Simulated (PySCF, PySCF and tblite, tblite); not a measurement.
# methyl methoxyacetate (C₄H₈O₃): a path driven as rotation about a bond, and NMR exchange, part 2 of 2

PySCF and tblite. Atoms count from 0. The steps go on from the part before.

## Step 7: Shieldings, saddle of leg 1: PBE0/pcSseg-1

Job settings and geometry (Å):

```
{"job": {"kind": "nmr", "xc": "PBE0", "basis": "pcSseg-1", "pop": false}, "charge": 0, "multiplicity": 1}
C      2.616315     0.145770    -0.055801
O      1.589103    -0.430210    -0.835833
C      0.391855    -0.650073    -0.148848
C     -0.385677     0.608303     0.210768
O     -0.009359     1.727654     0.048338
O     -1.573148     0.332380     0.851479
C     -2.688108     0.027224     0.032132
H      3.490266     0.189856    -0.701785
H      2.837876    -0.478721     0.818421
H      2.356231     1.153329     0.275804
H     -0.223809    -1.271684    -0.806635
H      0.556045    -1.205045     0.791223
H     -2.529484    -0.893203    -0.538422
H     -3.525442    -0.106568     0.713797
H     -2.902661     0.850988    -0.654639
```

Standard output:

```text
coarse grid: 12568 points
cycle   1  E = -382.1484457489  dE =  1.039e+00  |g| = 1.010e+00  |ddm| = 3.273e+00
cycle   2  E = -381.6865317675  dE =  4.619e-01  |g| = 1.883e+00  |ddm| = 1.962e+00
cycle   3  E = -382.3249196609  dE = -6.384e-01  |g| = 2.534e-01  |ddm| = 1.405e+00
cycle   4  E = -382.3352896106  dE = -1.037e-02  |g| = 1.073e-01  |ddm| = 2.347e-01
cycle   5  E = -382.3371765767  dE = -1.887e-03  |g| = 1.731e-02  |ddm| = 6.587e-02
cycle   6  E = -382.3372402508  dE = -6.367e-05  |g| = 5.171e-03  |ddm| = 1.542e-02
cycle   7  E = -382.3372455994  dE = -5.349e-06  |g| = 1.084e-03  |ddm| = 4.168e-03
final grid: 121432 points
cycle   8  E = -382.4113981821  dE = -1.409e-05  |g| = 1.622e-02  |ddm| = 2.192e-02
cycle   9  E = -382.4113210905  dE =  7.709e-05  |g| = 2.642e-02  |ddm| = 2.344e-02
cycle  10  E = -382.4114432680  dE = -1.222e-04  |g| = 3.407e-03  |ddm| = 1.569e-02
cycle  11  E = -382.4114453829  dE = -2.115e-06  |g| = 4.510e-04  |ddm| = 2.102e-03
cycle  12  E = -382.4114454182  dE = -3.532e-08  |g| = 1.372e-04  |ddm| = 4.170e-04
cycle  13  E = -382.4114454221  dE = -3.900e-09  |g| = 2.067e-05  |ddm| = 1.046e-04
cycle  14  E = -382.4114454222  dE = -8.276e-11  |g| = 8.546e-06  |ddm| = 2.445e-05
converged SCF energy = -382.4114454222

GIAO shielding tensors (ppm)
atom      isotropic    diamagn.    paramagn.     s11        s22        s33       span
  0 C      127.208     245.214    -118.007     92.392    105.645    183.586     91.194
  1 O      321.696     394.150     -72.453    289.282    319.118    356.689     67.407
  2 C      116.256     249.738    -133.482     84.038    100.961    163.768     79.730
  3 C        1.553     253.183    -251.630   -109.743     50.290     64.112    173.856
  4 O     -195.009     402.222    -597.231   -554.021   -326.976    295.969    849.990
  5 O      196.361     402.793    -206.432     89.591    185.493    313.999    224.408
  6 C      127.322     243.749    -116.426     94.770    104.233    182.963     88.194
  7 H       27.889      28.009      -0.121     24.127     25.329     34.210     10.084
  8 H       28.796      29.054      -0.258     25.289     26.542     34.557      9.267
  9 H       27.321      30.067      -2.745     22.451     27.230     32.283      9.832
 10 H       27.056      31.018      -3.962     22.188     26.618     32.362     10.174
 11 H       28.065      31.351      -3.286     23.986     28.424     31.784      7.797
 12 H       28.029      29.645      -1.616     23.874     27.115     33.099      9.224
 13 H       27.513      27.397       0.116     24.290     25.307     32.941      8.651
 14 H       27.881      28.319      -0.438     24.113     25.816     33.713      9.600
```

Wall time 26 s (1 thread of Arm Neoverse N1, shared host); peak memory 0.75 GiB.

In short: HOMO -7.44 eV, LUMO -0.42 eV; dipole 2.61 D.

## Step 8: Shieldings, end: PBE0/pcSseg-1

Job settings and geometry (Å):

```
{"job": {"kind": "nmr", "xc": "PBE0", "basis": "pcSseg-1", "pop": false}, "charge": 0, "multiplicity": 1}
C      2.500640    -0.012806     0.112818
O      1.531965    -0.110263    -0.910482
C      0.219715    -0.277875    -0.459343
C     -0.373794     0.969151     0.197425
O      0.241751     1.976762     0.397400
O     -1.662411     0.905474     0.577507
C     -2.466660    -0.235881     0.362685
H      3.461197     0.047075    -0.393712
H      2.479741    -0.903766     0.753794
H      2.353579     0.879749     0.724238
H     -0.366676    -0.528884    -1.349150
H      0.154866    -1.116185     0.257126
H     -2.074765    -1.111968     0.884919
H     -3.442689     0.019052     0.772784
H     -2.570641    -0.462079    -0.701092
```

Standard output:

```text
coarse grid: 12568 points
cycle   1  E = -382.1538038036  dE =  1.076e+00  |g| = 1.014e+00  |ddm| = 3.266e+00
cycle   2  E = -381.6403832505  dE =  5.134e-01  |g| = 1.943e+00  |ddm| = 2.144e+00
cycle   3  E = -382.3296980270  dE = -6.893e-01  |g| = 2.858e-01  |ddm| = 1.593e+00
cycle   4  E = -382.3429513090  dE = -1.325e-02  |g| = 1.168e-01  |ddm| = 2.490e-01
cycle   5  E = -382.3451831099  dE = -2.232e-03  |g| = 1.955e-02  |ddm| = 6.912e-02
cycle   6  E = -382.3452666494  dE = -8.354e-05  |g| = 5.744e-03  |ddm| = 1.806e-02
cycle   7  E = -382.3452729521  dE = -6.303e-06  |g| = 1.568e-03  |ddm| = 4.950e-03
final grid: 121432 points
cycle   8  E = -382.4187877811  dE = -2.754e-05  |g| = 1.597e-02  |ddm| = 2.682e-02
cycle   9  E = -382.4187156585  dE =  7.212e-05  |g| = 2.570e-02  |ddm| = 2.300e-02
cycle  10  E = -382.4188317847  dE = -1.161e-04  |g| = 3.202e-03  |ddm| = 1.557e-02
cycle  11  E = -382.4188336542  dE = -1.870e-06  |g| = 5.465e-04  |ddm| = 2.072e-03
cycle  12  E = -382.4188337041  dE = -4.988e-08  |g| = 1.702e-04  |ddm| = 4.590e-04
cycle  13  E = -382.4188337100  dE = -5.954e-09  |g| = 2.886e-05  |ddm| = 1.335e-04
cycle  14  E = -382.4188337102  dE = -1.662e-10  |g| = 1.032e-05  |ddm| = 3.231e-05
converged SCF energy = -382.4188337102

GIAO shielding tensors (ppm)
atom      isotropic    diamagn.    paramagn.     s11        s22        s33       span
  0 C      127.085     245.783    -118.699     91.951    105.672    183.632     91.681
  1 O      325.193     393.616     -68.424    302.215    316.241    357.123     54.907
  2 C      117.033     251.186    -134.153     89.666    100.565    160.868     71.202
  3 C       12.773     252.255    -239.482    -86.893     57.544     67.668    154.561
  4 O     -123.798     400.941    -524.739   -438.188   -231.910    298.704    736.892
  5 O      146.901     397.175    -250.273    -74.004    243.832    270.876    344.880
  6 C      132.824     246.099    -113.275    107.862    110.129    180.481     72.619
  7 H       27.901      28.138      -0.237     24.119     25.327     34.257     10.138
  8 H       28.862      29.717      -0.856     25.382     26.558     34.646      9.264
  9 H       27.203      30.061      -2.857     22.175     27.301     32.135      9.960
 10 H       27.228      31.365      -4.137     21.989     27.165     32.531     10.541
 11 H       27.995      32.784      -4.789     23.337     28.166     32.482      9.144
 12 H       28.055      30.258      -2.203     24.567     26.897     32.701      8.133
 13 H       27.545      27.361       0.184     23.548     25.904     33.183      9.635
 14 H       28.023      29.621      -1.598     24.744     26.496     32.829      8.085
```

Run time: 26 s. Hardware: 1 thread of Arm Neoverse N1, shared host; peak memory 0.76 GiB.

In short: HOMO -7.40 eV, LUMO 0.26 eV; dipole 4.32 D.

## Step 9: Kinetics and line shapes

Job settings and geometry (Å):

```
{"job": {"smiles": "COCC(=O)OC", "charge": 0, "mult": 1, "motion": "rotation", "what": "ester", "atoms": [3, 5], "drives": [{"terms": [["t", [2, 3, 5, 6], 0.5], ["t", [4, 3, 5, 6], 0.5]], "by": 180, "n": 12}], "study": "path", "level": {"kind": "nmr", "xc": "PBE0", "basis": "pcSseg-1"}, "fields": [80, 90, 360], "first": 3, "seed": 260, "kind": "path"}, "charge": 0, "multiplicity": 1}
C      2.533140     0.373667     0.076592
O      1.861139    -0.678718    -0.582770
C      0.642892    -1.040090    -0.002775
C     -0.470637    -0.010617    -0.167287
O     -0.367482     1.078342    -0.660023
O     -1.612387    -0.495435     0.338023
C     -2.746239     0.361675     0.256329
H      3.481579     0.493384    -0.442378
H      2.719829     0.119007     1.127639
H      1.969149     1.307702     0.024445
H      0.326778    -1.963465    -0.496065
H      0.752486    -1.243763     1.075358
H     -2.998047     0.556630    -0.787672
H     -3.557447    -0.162378     0.754292
H     -2.539167     1.312050     0.751879
```

Standard output:

```text
stationary points (kcal/mol above the start)
  n  kind          group   xTB      DFT    lowest mode
  0  minimum      C1       0.00     0.00      31.6
  1  saddle       C1      13.88    13.44    -145.8
  2  minimum      C1       6.49     8.67      59.2

GFN2-xTB energies: T/K, barrier G, reaction G (kcal/mol), k forward, k back (1/s)
 150.00    13.52     6.82   6.34e-08        541
 200.00    13.61     6.89    0.00563   1.89e+05
 250.00    13.71     6.95       5.41   6.47e+06
 298.15    13.81     7.01        467   6.37e+07
 350.00    13.93     7.06   1.46e+04   3.72e+08
 400.00    14.05     7.10   1.75e+05   1.32e+09
 500.00    14.31     7.16   5.82e+06   7.86e+09

PBE0/pcSseg-1 + D3(BJ) energies: T/K, barrier G, reaction G (kcal/mol), k forward, k back (1/s)
 150.00    13.07     9.00   2.81e-07   3.65e+06
 200.00    13.16     9.07     0.0172   1.41e+08
 250.00    13.26     9.14       13.2   1.28e+09
 298.15    13.37     9.19        988   5.38e+09
 350.00    13.49     9.24   2.77e+04   1.63e+10
 400.00    13.61     9.28   3.07e+05   3.61e+10
 500.00    13.86     9.35    9.1e+06   1.11e+11
```

Barriers by level (kcal/mol; entropies in cal/(mol K)). Zero-point and thermal terms come from xTB in every row. ΔG‡ leaves symmetry out; the rate counts one path; effective ΔG‡, where given, is the barrier that would give that rate by Eyring's equation alone:

```tsv
level	ΔE‡	with zero-point	ΔH‡	ΔS‡	ΔG‡ (298 K)	ΔE of reaction	k at 298 K (1/s)	effective ΔG‡
GFN2-xTB	13.88	13.34	12.90	-3.1	13.81	6.48	4.7e+02	13.81
PBE0/pcSseg-1 + D3(BJ)	13.44	12.89	12.45	-3.1	13.37	8.67	9.9e+02	13.37
```

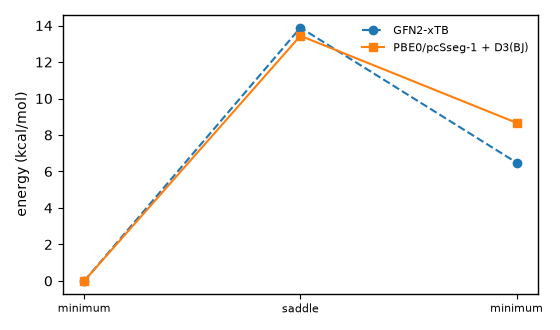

The xTB stationary points, at both levels.

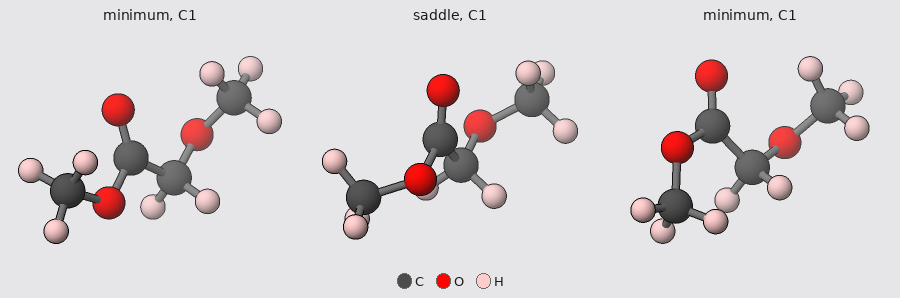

The stationary points in order.

Sites that the driver pairs across this motion, and where their lines would merge (no couplings; faster rotations or exchange between molecules can average them sooner):

```tsv
nucleus	sites: shielding (ppm)	proton frequency (MHz)	spread (Hz)	coalescence (K)	lines at 298 K
17O	O4: -102.5; O4 (end): -123.8	360	1038	not given	–
17O	O5: 155.6; O5 (end): 146.9	360	427	not given	–
13C	C3: 8.4; C3 (end): 12.8	360	398	not given	–
13C	C2: 114.5; C2 (end): 117.0	360	226	not given	–
17O	O1: 322.8; O1 (end): 325.2	360	115	not given	–
13C	C6: 133.4; C6 (end): 132.8	360	52	not given	–
1H	H11: 27.93; H11 (end): 28.00	360	24	not given	–
1H	H12, H13, H14: 27.83; H12, H13, H14 (end): 27.87	360	15	not given	–
```

A dash: the driver gave no coalescence for this row (it judged the minor form too scarce).

Rows that set an atom against itself at the end compare its shielding in the two forms.

Lines of quadrupolar nuclei are broad, so their coalescence could hardly be seen.

## Step 10: Nudged elastic band

Job settings and geometry (Å):

```
{"job": {"spring": 200, "steps": 30, "start": "idpp", "xc": "GFN2-xTB", "basis": "xTB", "kind": "neb"}, "charge": 0, "multiplicity": 1}
C      2.533140     0.373667     0.076592
O      1.861139    -0.678718    -0.582770
C      0.642892    -1.040090    -0.002775
C     -0.470637    -0.010617    -0.167287
O     -0.367482     1.078342    -0.660023
O     -1.612387    -0.495435     0.338023
C     -2.746239     0.361675     0.256329
H      3.481579     0.493384    -0.442378
H      2.719829     0.119007     1.127639
H      1.969149     1.307702     0.024445
H      0.326778    -1.963465    -0.496065
H      0.752486    -1.243763     1.075358
H     -2.998047     0.556630    -0.787672
H     -3.557447    -0.162378     0.754292
H     -2.539167     1.312050     0.751879
```

Standard output:

```text
image   E - E0 / eV
  0       0.0000
  1       0.1583
  2       0.4473
  3       0.7644
  4       0.6390
  5       0.4363
  6       0.2812
```

This input is unsound on purpose: springs far too stiff.

The run did not converge, so its numbers are no properties of the molecule.

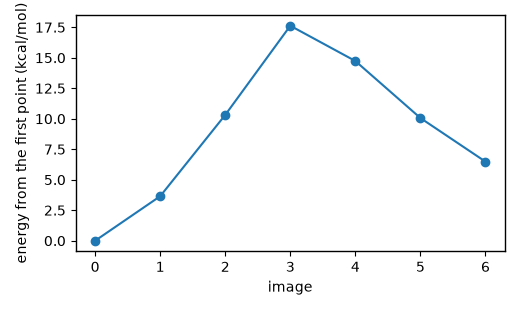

Energy along the band.

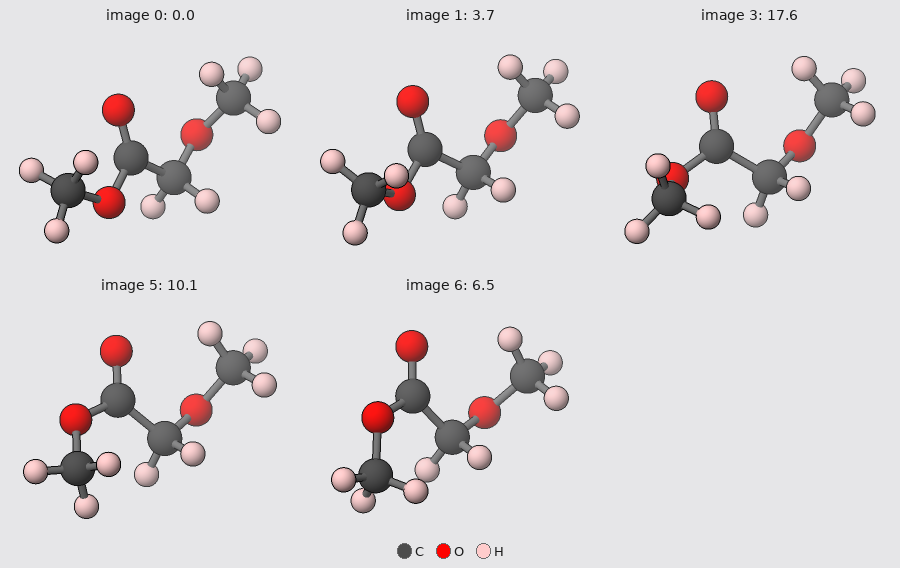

Images along the band, with energies in kcal/mol.

## Step 11: Outcome

The summary covers parts 1 to 2.

| quantity | value |
| --- | --- |
| barrier (PBE0/pcSseg-1 + D3(BJ)) | ΔE‡ 13.4, ΔG‡(298 K) 13.4 kcal/mol |
| barrier (GFN2-xTB) | ΔE‡ 13.9 kcal/mol |
| rate at 298 K | 9.9e+02 s⁻¹ |
| end of the path | 8.7 kcal/mol from the start |
| stages that failed or stayed incomplete | 1 |

DFT puts the top 13.4 kcal/mol above the start (xTB: 13.9); the rate from the DFT barrier is 9.9e+02 s⁻¹ at 298 K. An error of 1.4 kcal/mol changes that rate tenfold.
